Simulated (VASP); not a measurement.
# From one sheet to two: 1T-BiTeI monolayer

Aim: relax 1T-BiTeI monolayer, place its levels against the vacuum, then find how two sheets stack and bind.

Method: r2SCAN with rVV10; plane waves and PAW (Bi, Te, I), in VASP 6.6.1.

### Step 1. Starting point

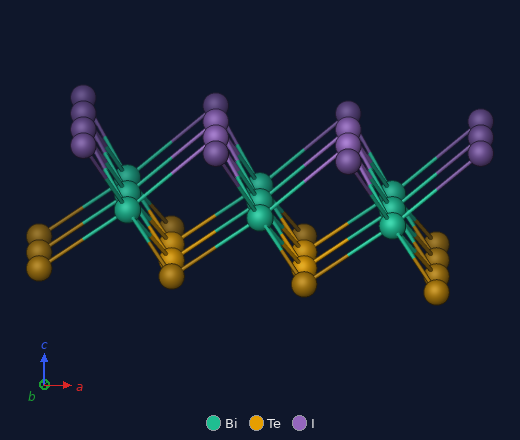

The cell as given, nearly edge on (bismuth teal, tellurium orange, iodine purple). 2×2×1 cells are drawn. Some periodic images of atoms are drawn too.

The cell holds 3 atoms: 1 Bi, 1 Te and 1 I. Cell: a = 4.420 Å, b = 4.420 Å, c = 22.000 Å, α = 90.0°, β = 90.0°, γ = 120.0°. Vacuum lies along c.

Structure file:

```xyz
3
Lattice="4.4200 0.0000 0.0000 -2.2100 3.8278 0.0000 0.0000 0.0000 22.0000" Properties=species:S:1:pos:R:3
Bi    0.0000    0.0000   10.8667
Te    0.0000    2.5519    9.1667
I     2.2100    1.2759   12.9667
```

### Step 2. Relaxing the monolayer

The sheet's cell relaxes in its plane with the atoms, while the vacuum is kept.

File INCAR:

```
SYSTEM = BiTeI
PREC = Normal
ENCUT = 350
EDIFF = 1E-06
NELM = 120
ISMEAR = 0
SIGMA = 0.03
LREAL = .FALSE.
ALGO = Normal
METAGGA = R2SCAN
LUSE_VDW = .TRUE.
IVDW_NL = 2
BPARAM = 11.95
CPARAM = 0.0093
LASPH = .TRUE.
NBANDS = 15
LORBIT = 11
LWAVE = .FALSE.
LCHARG = .FALSE.
KPAR = 4
IBRION = 2
NSW = 50
ISIF = 3
EDIFFG = -0.015
POTIM = 0.4
IDIPOL = 3
LDIPOL = .TRUE.
DIPOL = 0.5 0.5 0.5
LATTICE_CONSTRAINTS = .TRUE. .TRUE. .FALSE.
```

File POSCAR:

```
BiTeI
1.0
    4.4200000000      0.0000000000      0.0000000000
   -2.2100000000      3.8278322847      0.0000000000
    0.0000000000      0.0000000000     22.0000000000
Bi Te I
1 1 1
Direct
    0.0000000000      0.0000000000      0.4939393939
    0.3333333333      0.6666666667      0.4166666667
    0.6666666667      0.3333333333      0.5893939394
```

File KPOINTS:

```
Automatic mesh
0
Gamma
9 9 1
0 0 0
```

PAW data sets: Bi, Te and I (PBE family, release 64).

Started as:

```
$ mpirun -np 4 vasp_std
```

Log:

```text
[banner, memory and clock lines left out]
running    4 mpi-ranks, on    1 nodes
 distrk:  each k-point on    1 cores,    4 groups
 distr:  one band on    1 cores,    1 groups

 POSCAR found type information on POSCAR BiTeI
 POSCAR found :  3 types and       3 ions
|                                                                             |
|               ----> ADVICE to this user running VASP <----                  |
|                                                                             |
|     You have switched on vdW-DFT.                                           |
|     This routine was written and supplied by Jiri Klimes. We recommend      |
|     that you carefully read and cite the following publications:            |
|       J. Klimes, D.R. Bowler, A. Michelides                                 |
|          J. Phys.: Cond Matt. 22 022201 (2010)                              |
|       J. Klimes, D.R. Bowler, A. Michelides                                 |
|          Phys. Rev. B. 83, 195131 (2011)                                    |
|     and references therein.                                                 |
|                                                                             |

|                                                                             |
|               ----> ADVICE to this user running VASP <----                  |
|                                                                             |
|     You enforced a specific xc type in the INCAR file but a different       |
|     [... a line on the potential file left out ...]
|     I HOPE YOU KNOW WHAT YOU ARE DOING!                                     |
|                                                                             |

 LDA part: xc-table for (None), standard interpolation
 POSCAR, INCAR and KPOINTS ok, starting setup
 FFT: planning ... GRIDC
 FFT: planning ... GRID_SOFT
 FFT: planning ... GRID
 WAVECAR not read
 entering main loop
       N       E                     dE             d eps       ncg     rms          rms(c)
Total rVV10 correction in eV:      0.8659700    31.6713283
Total rVV10 correction in eV:      0.8659700    31.6713283
Total rVV10 correction in eV:      0.8659700    31.6713283
Total rVV10 correction in eV:      0.8659700    31.6713283
DAV:   1     0.587260716395E+01    0.58726E+01   -0.42563E+03   360   0.596E+02
DAV:   2    -0.990229728567E+02   -0.10490E+03   -0.10027E+03   590   0.119E+02
DAV:   3    -0.111257460671E+03   -0.12234E+02   -0.12152E+02   430   0.512E+01
DAV:   4    -0.111634505112E+03   -0.37704E+00   -0.37688E+00   499   0.109E+01
DAV:   5    -0.111640678185E+03   -0.61731E-02   -0.61730E-02   566   0.156E+00    0.485E+00
Total rVV10 correction in eV:      0.8714467    31.6722550
Total rVV10 correction in eV:      0.8714467    31.6722550
Total rVV10 correction in eV:      0.8714467    31.6722550
Total rVV10 correction in eV:      0.8714467    31.6722550
DAV:   6    -0.108720415418E+03    0.29203E+01   -0.78202E-01   528   0.579E+00    0.415E+00
Total rVV10 correction in eV:      0.8745860    31.6727095
Total rVV10 correction in eV:      0.8745860    31.6727095
Total rVV10 correction in eV:      0.8745860    31.6727095
Total rVV10 correction in eV:      0.8745860    31.6727095
DAV:   7    -0.108769785192E+03   -0.49370E-01   -0.28728E-01   500   0.300E+00    0.182E+00
Total rVV10 correction in eV:      0.8762916    31.6719068
Total rVV10 correction in eV:      0.8762916    31.6719068
Total rVV10 correction in eV:      0.8762916    31.6719068
Total rVV10 correction in eV:      0.8762916    31.6719068
DAV:   8    -0.108783454314E+03   -0.13669E-01   -0.57818E-02   402   0.155E+00    0.680E-01
Total rVV10 correction in eV:      0.8767461    31.6719060
Total rVV10 correction in eV:      0.8767461    31.6719060
Total rVV10 correction in eV:      0.8767461    31.6719060
Total rVV10 correction in eV:      0.8767461    31.6719060
DAV:   9    -0.108784282220E+03   -0.82791E-03   -0.75375E-03   437   0.561E-01    0.355E-01
Total rVV10 correction in eV:      0.8775490    31.6717310
Total rVV10 correction in eV:      0.8775490    31.6717310
Total rVV10 correction in eV:      0.8775490    31.6717310
Total rVV10 correction in eV:      0.8775490    31.6717310
DAV:  10    -0.108784636714E+03   -0.35449E-03   -0.10942E-03   437   0.244E-01    0.147E-01
Total rVV10 correction in eV:      0.8776832    31.6716294
Total rVV10 correction in eV:      0.8776832    31.6716294
Total rVV10 correction in eV:      0.8776832    31.6716294
Total rVV10 correction in eV:      0.8776832    31.6716294
DAV:  11    -0.108784706980E+03   -0.70267E-04   -0.28977E-04   430   0.900E-02    0.364E-02
Total rVV10 correction in eV:      0.8777824    31.6715648
Total rVV10 correction in eV:      0.8777824    31.6715648
Total rVV10 correction in eV:      0.8777824    31.6715648
Total rVV10 correction in eV:      0.8777824    31.6715648
DAV:  12    -0.108784769076E+03   -0.62096E-04   -0.32560E-05   520   0.391E-02    0.192E-02
Total rVV10 correction in eV:      0.8778681    31.6714909
Total rVV10 correction in eV:      0.8778681    31.6714909
Total rVV10 correction in eV:      0.8778681    31.6714909
Total rVV10 correction in eV:      0.8778681    31.6714909
DAV:  13    -0.108784841301E+03   -0.72224E-04   -0.14658E-05   465   0.260E-02    0.749E-03
Total rVV10 correction in eV:      0.8779454    31.6714301
Total rVV10 correction in eV:      0.8779454    31.6714301
Total rVV10 correction in eV:      0.8779454    31.6714301
Total rVV10 correction in eV:      0.8779454    31.6714301
DAV:  14    -0.108784909339E+03   -0.68038E-04   -0.71312E-06   465   0.191E-02    0.258E-03
Total rVV10 correction in eV:      0.8779517    31.6714138
Total rVV10 correction in eV:      0.8779517    31.6714138
Total rVV10 correction in eV:      0.8779517    31.6714138
Total rVV10 correction in eV:      0.8779517    31.6714138
DAV:  15    -0.108784930673E+03   -0.21334E-04   -0.68925E-07   420   0.727E-03    0.171E-03
Total rVV10 correction in eV:      0.8779857    31.6713531
Total rVV10 correction in eV:      0.8779857    31.6713531
Total rVV10 correction in eV:      0.8779857    31.6713531
Total rVV10 correction in eV:      0.8779857    31.6713531
DAV:  16    -0.108785020621E+03   -0.89949E-04   -0.38677E-06   444   0.118E-02    0.134E-03
Total rVV10 correction in eV:      0.8779807    31.6713301
Total rVV10 correction in eV:      0.8779807    31.6713301
Total rVV10 correction in eV:      0.8779807    31.6713301
Total rVV10 correction in eV:      0.8779807    31.6713301
DAV:  17    -0.108785062634E+03   -0.42013E-04   -0.81567E-07   414   0.639E-03    0.155E-03
Total rVV10 correction in eV:      0.8779667    31.6713223
[...]
DAV:   7    -0.108799872674E+03   -0.92129E-05   -0.55111E-05   490   0.388E-02    0.105E-02
Total rVV10 correction in eV:      0.8685338    31.6714038
Total rVV10 correction in eV:      0.8685338    31.6714038
Total rVV10 correction in eV:      0.8685338    31.6714038
Total rVV10 correction in eV:      0.8685338    31.6714038
DAV:   8    -0.108799879452E+03   -0.67779E-05   -0.48914E-06   434   0.150E-02    0.553E-03
Total rVV10 correction in eV:      0.8685118    31.6713908
Total rVV10 correction in eV:      0.8685118    31.6713908
Total rVV10 correction in eV:      0.8685118    31.6713908
Total rVV10 correction in eV:      0.8685118    31.6713908
DAV:   9    -0.108799882933E+03   -0.34809E-05   -0.11871E-06   306   0.801E-03    0.239E-03
Total rVV10 correction in eV:      0.8685061    31.6713794
Total rVV10 correction in eV:      0.8685061    31.6713794
Total rVV10 correction in eV:      0.8685061    31.6713794
Total rVV10 correction in eV:      0.8685061    31.6713794
DAV:  10    -0.108799886449E+03   -0.35164E-05   -0.43438E-07   313   0.566E-03    0.118E-03
Total rVV10 correction in eV:      0.8685074    31.6713693
Total rVV10 correction in eV:      0.8685074    31.6713693
Total rVV10 correction in eV:      0.8685074    31.6713693
Total rVV10 correction in eV:      0.8685074    31.6713693
DAV:  11    -0.108799890301E+03   -0.38512E-05   -0.29174E-07   334   0.499E-03    0.889E-04
Total rVV10 correction in eV:      0.8685079    31.6713455
Total rVV10 correction in eV:      0.8685079    31.6713455
Total rVV10 correction in eV:      0.8685079    31.6713455
Total rVV10 correction in eV:      0.8685079    31.6713455
DAV:  12    -0.108799896171E+03   -0.58705E-05   -0.69559E-07   342   0.597E-03    0.539E-04
Total rVV10 correction in eV:      0.8685080    31.6713428
Total rVV10 correction in eV:      0.8685080    31.6713428
Total rVV10 correction in eV:      0.8685080    31.6713428
Total rVV10 correction in eV:      0.8685080    31.6713428
DAV:  13    -0.108799896929E+03   -0.75764E-06   -0.90189E-08   397   0.279E-03
Total rVV10 correction in eV:      0.8685118    31.6713263
Total rVV10 correction in eV:      0.8685118    31.6713263
Total rVV10 correction in eV:      0.8685118    31.6713263
Total rVV10 correction in eV:      0.8685118    31.6713263
Total rVV10 correction in eV:      0.8685090    31.6713370
Total rVV10 correction in eV:      0.8685090    31.6713370
Total rVV10 correction in eV:      0.8685090    31.6713370
Total rVV10 correction in eV:      0.8685090    31.6713370
   2 F= -.10879990E+03 E0= -.10879990E+03  d E =-.148113E-01
[...]
3 F= -.10880013E+03 E0= -.10880013E+03  d E =-.150452E-01
[...]
4 F= -.10880013E+03 E0= -.10880013E+03  d E =-.150449E-01
[...]
5 F= -.10880102E+03 E0= -.10880102E+03  d E =-.884672E-03
 trial-energy change:   -0.000885  1 .order   -0.000925   -0.001324   -0.000526
 step:   1.7116(harm=  1.7116)  dis= 0.01008  next Energy=  -108.801229 (dE=-0.110E-02)
 bond charge predicted
       N       E                     dE             d eps       ncg     rms          rms(c)
Total rVV10 correction in eV:      0.8666314    31.6713953
Total rVV10 correction in eV:      0.8666314    31.6713953
Total rVV10 correction in eV:      0.8666314    31.6713953
Total rVV10 correction in eV:      0.8666314    31.6713953
DAV:   1    -0.108801109536E+03   -0.93499E-04   -0.88704E-03   409   0.514E-01    0.570E-02
Total rVV10 correction in eV:      0.8665513    31.6714692
Total rVV10 correction in eV:      0.8665513    31.6714692
Total rVV10 correction in eV:      0.8665513    31.6714692
Total rVV10 correction in eV:      0.8665513    31.6714692
DAV:   2    -0.108801123427E+03   -0.13891E-04   -0.84551E-04   444   0.191E-01    0.464E-02
Total rVV10 correction in eV:      0.8665270    31.6714456
Total rVV10 correction in eV:      0.8665270    31.6714456
Total rVV10 correction in eV:      0.8665270    31.6714456
Total rVV10 correction in eV:      0.8665270    31.6714456
DAV:   3    -0.108801139592E+03   -0.16165E-04   -0.15872E-04   437   0.751E-02    0.160E-02
Total rVV10 correction in eV:      0.8665194    31.6714389
Total rVV10 correction in eV:      0.8665194    31.6714389
Total rVV10 correction in eV:      0.8665194    31.6714389
Total rVV10 correction in eV:      0.8665194    31.6714389
DAV:   4    -0.108801140668E+03   -0.10763E-05   -0.12330E-05   423   0.211E-02    0.917E-03
Total rVV10 correction in eV:      0.8665098    31.6714278
Total rVV10 correction in eV:      0.8665098    31.6714278
Total rVV10 correction in eV:      0.8665098    31.6714278
Total rVV10 correction in eV:      0.8665098    31.6714278
DAV:   5    -0.108801142566E+03   -0.18971E-05   -0.25145E-06   322   0.112E-02    0.437E-03
Total rVV10 correction in eV:      0.8665058    31.6714083
Total rVV10 correction in eV:      0.8665058    31.6714083
Total rVV10 correction in eV:      0.8665058    31.6714083
Total rVV10 correction in eV:      0.8665058    31.6714083
DAV:   6    -0.108801147560E+03   -0.49944E-05   -0.15676E-06   348   0.941E-03    0.331E-03
Total rVV10 correction in eV:      0.8665072    31.6714012
Total rVV10 correction in eV:      0.8665072    31.6714012
Total rVV10 correction in eV:      0.8665072    31.6714012
Total rVV10 correction in eV:      0.8665072    31.6714012
DAV:   7    -0.108801148961E+03   -0.14012E-05   -0.33073E-07   362   0.453E-03    0.301E-03
Total rVV10 correction in eV:      0.8665115    31.6713821
Total rVV10 correction in eV:      0.8665115    31.6713821
Total rVV10 correction in eV:      0.8665115    31.6713821
Total rVV10 correction in eV:      0.8665115    31.6713821
DAV:   8    -0.108801153118E+03   -0.41573E-05   -0.35738E-07   327   0.498E-03    0.492E-04
Total rVV10 correction in eV:      0.8665131    31.6713739
Total rVV10 correction in eV:      0.8665131    31.6713739
Total rVV10 correction in eV:      0.8665131    31.6713739
Total rVV10 correction in eV:      0.8665131    31.6713739
DAV:   9    -0.108801154936E+03   -0.18180E-05   -0.13336E-07   355   0.348E-03    0.511E-04
Total rVV10 correction in eV:      0.8665149    31.6713628
Total rVV10 correction in eV:      0.8665149    31.6713628
Total rVV10 correction in eV:      0.8665149    31.6713628
Total rVV10 correction in eV:      0.8665149    31.6713628
DAV:  10    -0.108801156966E+03   -0.20292E-05   -0.17735E-07   313   0.380E-03    0.903E-04
Total rVV10 correction in eV:      0.8665161    31.6713488
Total rVV10 correction in eV:      0.8665161    31.6713488
Total rVV10 correction in eV:      0.8665161    31.6713488
Total rVV10 correction in eV:      0.8665161    31.6713488
DAV:  11    -0.108801159286E+03   -0.23204E-05   -0.20440E-07   355   0.396E-03    0.139E-04
Total rVV10 correction in eV:      0.8665168    31.6713367
Total rVV10 correction in eV:      0.8665168    31.6713367
Total rVV10 correction in eV:      0.8665168    31.6713367
Total rVV10 correction in eV:      0.8665168    31.6713367
DAV:  12    -0.108801160870E+03   -0.15838E-05   -0.15861E-07   369   0.323E-03    0.206E-04
Total rVV10 correction in eV:      0.8665170    31.6713300
Total rVV10 correction in eV:      0.8665170    31.6713300
Total rVV10 correction in eV:      0.8665170    31.6713300
Total rVV10 correction in eV:      0.8665170    31.6713300
DAV:  13    -0.108801161466E+03   -0.59628E-06   -0.82251E-08   362   0.254E-03
Total rVV10 correction in eV:      0.8665159    31.6713272
Total rVV10 correction in eV:      0.8665159    31.6713272
Total rVV10 correction in eV:      0.8665159    31.6713272
Total rVV10 correction in eV:      0.8665159    31.6713272
Total rVV10 correction in eV:      0.8665165    31.6713281
Total rVV10 correction in eV:      0.8665165    31.6713281
Total rVV10 correction in eV:      0.8665165    31.6713281
Total rVV10 correction in eV:      0.8665165    31.6713281
   6 F= -.10880116E+03 E0= -.10880116E+03  d E =-.103093E-02
 curvature:  -0.91 expect dE=-0.130E-04 dE for cont linesearch -0.337E-05
 trial: gam= 0.03841 g(F)=  0.348E-05 g(S)=  0.108E-04 ort =-0.711E-04 (trialstep = 0.117E+01)
 search vector abs. value=  0.108E-04
 reached required accuracy - stopping structural energy minimisation
```

The job ended after 3.3 min (4 MPI ranks of Intel Xeon 6975P-C (Granite Rapids), shared host; peak memory 1.6 GiB).

Lines that name or quote the potential files are left out of all logs, and their timing lines are given in words.

(Continued in part 2 of 9.)

[Lines on the potential files, build, host, timing and source positions are cut from VASP's logs without a mark.]

[Logs are printed without paths, hosts, clocks, repeated set-up lines and the standing remarks that a program may print on its own settings, such as how far it seeks lower states.]

[Hosts, paths, dates, database ids (printed as entryN), source tags and the programs' standing remarks are cut or masked in the printed files.]

[Runs that stopped without an error message from VASP are left out.]

[In band tables of VASP the shares of atoms and orbitals are scaled to a sum of 1 inside the atoms' spheres.]
